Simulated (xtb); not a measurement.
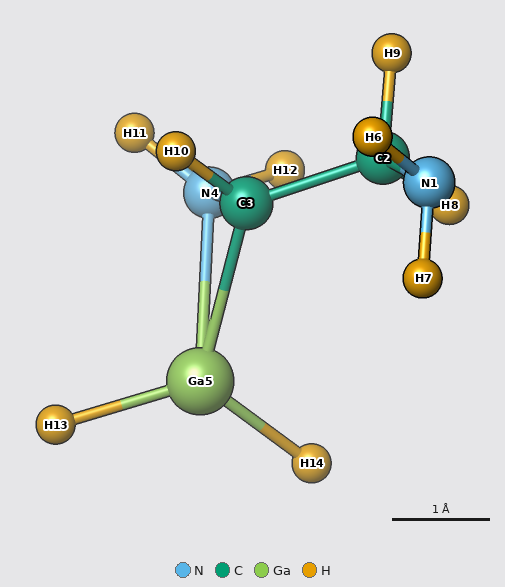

The input geometry (ball-and-stick view, seen at a tilt; atoms are numbered from 1 in the order of the input). Sticks mark near contacts. Bond lengths as drawn: C–C 1.51 Å, C–Ga 1.98 Å, C–H 1.09 to 1.10 Å, C–N 1.45 to 1.50 Å, Ga–H 1.56 to 1.57 Å, Ga–N 2.15 Å and H–N 1.01 Å.

## Energy and gradient calculation, with input and output: C$_{2}$H$_{9}$GaN$_{2}$

- system: C$_{2}$H$_{9}$GaN$_{2}$
- method: GFN0-xTB (xtb 6.7.1)

The geometry comes from this level: PBE0-D4/def2-TZVP.

**Input (geom.xyz)**
```
14

N     -1.23970000     1.75910000     0.68800000
C     -0.94550000     0.34030000     0.70070000
C      0.44710000    -0.02700000     0.24030000
N      0.64230000    -1.50840000     0.08370000
Ga     0.96690000    -0.28520000    -1.65220000
H     -0.60670000     2.25460000     1.30460000
H     -1.08580000     2.13090000    -0.24260000
H     -1.68220000    -0.16260000     0.06120000
H     -1.12480000    -0.03160000     1.72030000
H      1.21080000     0.36890000     0.91070000
H      1.34730000    -1.91240000     0.68300000
H     -0.21890000    -2.03170000     0.16790000
H      2.48880000    -0.29160000    -2.01460000
H     -0.19960000    -0.60320000    -2.65110000
```

**File detailed.inp**
```
$chrg 0
$spin 0
$end
```

Command:
```bash
xtb --input detailed.inp --gfn 0 --grad -- geom.xyz | tee geom.out
```

**The program's output**
```
* xtb version 6.7.1
   ID    Z sym.   atoms
    1    7 N      1, 4
    2    6 C      2, 3
    3   31 Ga     5
    4    1 H      6-14

           -------------------------------------------------
          |                Calculation Setup                |
           -------------------------------------------------

          program call               : xtb --input detailed.inp --gfn 0 --grad -- geom.xyz
          coordinate file            : geom.xyz
          omp threads                :                     1

           -------------------------------------------------
          |                 G F N 0 - x T B                 |
           -------------------------------------------------

      * Hamiltonian:
        H0-scaling (s, p, d)           2.000000    2.486800    2.270000
        zeta-weighting                 1.000000
      * Dispersion:
        s8                             2.850000
        a1                             0.800000
        a2                             4.600000
        s9                             0.000000
      * Repulsion:
        kExp                           1.500000
        rExp                           1.000000
      * Coulomb:
        alpha                          0.000000
        third order                    atomic
        anisotropic                    false
      * Polar bond correction:
        rad-shift                      0.053700
        strength                      -0.012900
        en-exp                         3.484700
        en-scale                       0.509700

          ...................................................
          :                      SETUP                      :
          :.................................................:
          :  # basis functions                  44          :
          :  # atomic orbitals                  43          :
          :  # shells                           29          :
          :  # electrons                        30          :
          :  electronic temp.          300.0000000     K    :
          :  accuracy                    1.0000000          :
          :  -> integral cutoff          0.2500000E+02      :
          :  -> integral neglect         0.1000000E-07      :
          ...................................................
  Checking positiv definite overlap ...  done.

         #    Occupation            Energy/Eh            Energy/eV
      -------------------------------------------------------------
         1        2.0000           -0.7000262             -19.0487
       ...           ...                  ...                  ...
         9        2.0000           -0.5186812             -14.1140
        10        2.0000           -0.5112675             -13.9123
        11        2.0000           -0.5014234             -13.6444
        12        2.0000           -0.4834797             -13.1562
        13        2.0000           -0.4729701             -12.8702
        14        2.0000           -0.4423722             -12.0376
        15        2.0000           -0.3880109             -10.5583 (HOMO)
        16                         -0.2157404              -5.8706 (LUMO)
        17                         -0.1910213              -5.1980
        18                         -0.1716097              -4.6697
        19                         -0.1549407              -4.2162
        20                         -0.1281680              -3.4876
       ...                                ...                  ...
        43                          1.8732827              50.9746
      -------------------------------------------------------------
                  HL-Gap            0.1722705 Eh            4.6877 eV
             Fermi-level            0.0000000 Eh            0.0000 eV

 EHT (total)                   0 d,  0 h,  0 min,  0.004 sec
 EHT setup                      ...        0 min,  0.000 sec (  1.685%)
 Coordination number            ...        0 min,  0.000 sec (  0.789%)
 EEQ model density              ...        0 min,  0.000 sec (  1.225%)
 D4 Dispersion                  ...        0 min,  0.000 sec (  3.499%)
 Integral evaluation            ...        0 min,  0.001 sec ( 29.236%)
 Cholesky factorization         ...        0 min,  0.000 sec (  1.408%)
 Zeroth order Hamiltonian       ...        0 min,  0.001 sec ( 13.873%)
 Gradient calculation           ...        0 min,  0.002 sec ( 45.772%)

         :::::::::::::::::::::::::::::::::::::::::::::::::::::
         ::                     SUMMARY                     ::
         :::::::::::::::::::::::::::::::::::::::::::::::::::::
         :: total energy             -16.318830853319 Eh    ::
         :: gradient norm              0.042319144373 Eh/a0 ::
         :: HOMO-LUMO gap              4.687717846032 eV    ::
         ::.................................................::
         :: H0 energy                -16.328918964902 Eh    ::
         :: repulsion energy           0.180195718668 Eh    ::
         :: electrostat energy        -0.140728575054 Eh    ::
         :: -> Gsolv                   0.000000000000 Eh    ::
         ::    -> Gsasa                0.000000000000 Eh    ::
         ::    -> Gshift               0.000000000000 Eh    ::
         :: dispersion energy         -0.003796385783 Eh    ::
         :: short-range corr.         -0.025582646248 Eh    ::
         :: add. restraining           0.000000000000 Eh    ::
         :: total charge              -0.000000000000 e     ::
         :::::::::::::::::::::::::::::::::::::::::::::::::::::

           -------------------------------------------------
          |                Property Printout                |
           -------------------------------------------------

    * Orbital Energies and Occupations

         #    Occupation            Energy/Eh            Energy/eV
      -------------------------------------------------------------
         1        2.0000           -0.7000262             -19.0487
       ...           ...                  ...                  ...
         3        2.0000           -0.6194103             -16.8550
         4        2.0000           -0.5978557             -16.2685
         5        2.0000           -0.5784984             -15.7417
         6        2.0000           -0.5693838             -15.4937
         7        2.0000           -0.5472694             -14.8920
         8        2.0000           -0.5369639             -14.6115
         9        2.0000           -0.5186812             -14.1140
        10        2.0000           -0.5112675             -13.9123
        11        2.0000           -0.5014234             -13.6444
        12        2.0000           -0.4834797             -13.1562
        13        2.0000           -0.4729701             -12.8702
        14        2.0000           -0.4423722             -12.0376
        15        2.0000           -0.3880109             -10.5583 (HOMO)
        16                         -0.2157404              -5.8706 (LUMO)
        17                         -0.1910213              -5.1980
        18                         -0.1716097              -4.6697
        19                         -0.1549407              -4.2162
        20                         -0.1281680              -3.4876
        21                         -0.1204495              -3.2776
        22                         -0.1117063              -3.0397
        23                         -0.1001574              -2.7254
        24                         -0.0960454              -2.6135
        25                         -0.0694668              -1.8903
        26                         -0.0642683              -1.7488
       ...                                ...                  ...
        43                          1.8732827              50.9746
      -------------------------------------------------------------
                  HL-Gap            0.1722705 Eh            4.6877 eV
             Fermi-level            0.0000000 Eh            0.0000 eV

     #   Z          covCN         q      C6AA      α(0)
     1   7          2.629    -1.123    57.349    11.338
     2   6          3.736     0.167    20.151     6.482
     3   6          3.669     0.048    22.346     6.853
     4   7          3.353    -1.003    50.628    10.654
     5  31          3.398     0.507   240.407    33.954
     6   1          0.860     0.366     0.546     1.158
     7   1          0.860     0.352     0.577     1.190
     8   1          0.924     0.066     2.135     2.285
     9   1          0.923     0.076     2.025     2.225
    10   1          0.924     0.045     2.377     2.411
    11   1          0.860     0.312     0.678     1.290
    12   1          0.860     0.303     0.704     1.314
    13   1          0.902    -0.060     4.365     3.269
    14   1          0.901    -0.056     4.245     3.224

 Mol. C6AA /au·bohr⁶  :       2556.666249
 Mol. C8AA /au·bohr⁸  :     102006.059991
 Mol. α(0) /au        :         87.647337

Wiberg/Mayer (AO) data.
largest (>0.10) Wiberg bond orders for each atom

 ---------------------------------------------------------------------------
     #   Z sym  total        # sym  WBO       # sym  WBO       # sym  WBO
 ---------------------------------------------------------------------------
     1   7      2.986 --     2      0.991     6      0.974     7      0.969
     2   6      3.953 --     3      1.018     1      0.991     9      0.969
                             8      0.963
     3   6      3.639 --     2      1.018    10      0.974     4      0.955
                             5      0.630
     4   7      3.176 --    11      0.970    12      0.967     3      0.955
                             5      0.258
     5  31      2.632 --    13      0.847    14      0.845     3      0.630
                             4      0.258
     6   1      0.978 --     1      0.974
     7   1      0.979 --     1      0.969
     8   1      0.990 --     2      0.963
     9   1      0.992 --     2      0.969
    10   1      0.997 --     3      0.974
    11   1      0.975 --     4      0.970
    12   1      0.967 --     4      0.967
    13   1      0.880 --     5      0.847
    14   1      0.876 --     5      0.845
 ---------------------------------------------------------------------------

Topologies differ in total number of bonds
Writing topology from bond orders to xtbtopo.mol

 dipole moment from electron density (au)
     X       Y       Z
   0.5644  -0.4289   0.4627  total (Debye):    2.152

           -------------------------------------------------
          | TOTAL ENERGY              -16.318830853319 Eh   |
          | GRADIENT NORM               0.042319144373 Eh/α |
          | HOMO-LUMO GAP               4.687717846032 eV   |
           -------------------------------------------------

------------------------------------------------------------------------
------------------------------------------------------------------------
 total:
 *  cpu-time:     0 d,  0 h,  0 min,  0.016 sec
 * ratio c/w:     0.999 speedup
 SCF:
 *  cpu-time:     0 d,  0 h,  0 min,  0.004 sec
 * ratio c/w:     1.000 speedup
```

**Standard error**
```
normal termination of xtb
```

**Results in brief**

```csv
quantity,value
outcome,converged
electrons treated,30
total energy,−16.318831 hartree
dispersion energy,−0.003796 hartree
basis functions,44
largest force,1.182 eV/Å
HOMO,−10.56 eV
LUMO,−5.87 eV
dipole moment,2.15 D
hardware,"1 thread of Arm Neoverse N1, 98 GiB of memory available, shared host"
peak memory,0.071 GiB
```
